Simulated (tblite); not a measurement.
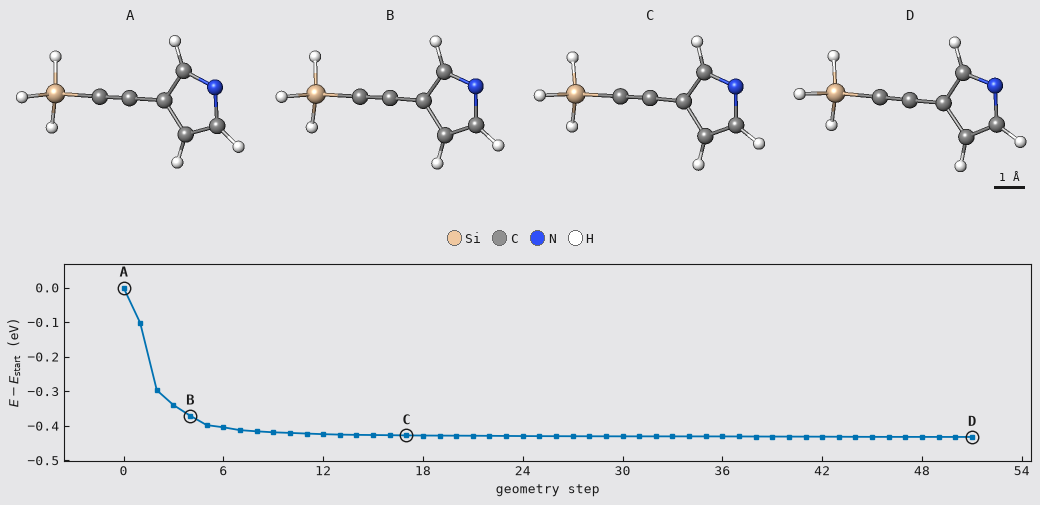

Frames of a relaxation of C6H6NSi (charge −1), marked on the history of the run. Style: ball-and-stick. Shown at a tilt.

Computed with tblite, GFN2-xTB geometry optimisation, gas phase. 

Describe the path.

Answer. The energy falls by 0.432 eV in 51 geometry steps. The largest move after the best rigid fit is that of an H atom, 0.19 Å. By element the largest moves are H 0.19 Å, C 0.10 Å, N 0.06 Å, Si 0.05 Å. Among the contacts that change: C–C 1.444 → 1.380 Å, H–Si 1.450 → 1.481 Å, C–C 1.393 → 1.422 Å, C–C 1.383 → 1.409 Å. Among the angles between lasting bonds that change: N–C–H 129.2° → 120.0°, H–Si–H 112.8° → 105.6°, C–Si–H 106.9° → 113.8°. From step 0 to 4: a C atom moves most (0.05 Å), energy −0.370 eV. From step 4 to 17: H atoms move most (0.09 Å), energy −0.057 eV. From step 17 to 51: an H atom moves most (0.10 Å), energy −0.005 eV.

| step | E − E(0), eV |
| --- | --- |
| 0 | 0.0000 |
| 1 | -0.1020 |
| 2 | -0.2969 |
| 3 | -0.3397 |
| 4 | -0.3704 |
| 5 | -0.3978 |
| 6 | -0.4041 |
| 7 | -0.4124 |
| 8 | -0.4158 |
| 9 | -0.4186 |
| 10 | -0.4204 |
| 12 | -0.4240 |
| 14 | -0.4260 |
| 16 | -0.4270 |
| 19 | -0.4282 |
| 21 | -0.4286 |
| 23 | -0.4292 |
| 25 | -0.4297 |
| 27 | -0.4300 |
| 29 | -0.4302 |
| 32 | -0.4304 |
| 34 | -0.4304 |
| 36 | -0.4305 |
| 38 | -0.4308 |
| 40 | -0.4311 |
| 42 | -0.4313 |
| 45 | -0.4318 |
| 47 | -0.4319 |
| 49 | -0.4320 |
| 51 | -0.4321 |

Timing: the GFN2-xTB geometry optimisation behind this (14 atoms in its input) needed 0.31 s of wall time on one thread of Arm Neoverse V1, with a peak memory of 0.18 GiB. The host was shared with other jobs, which can slow a run.
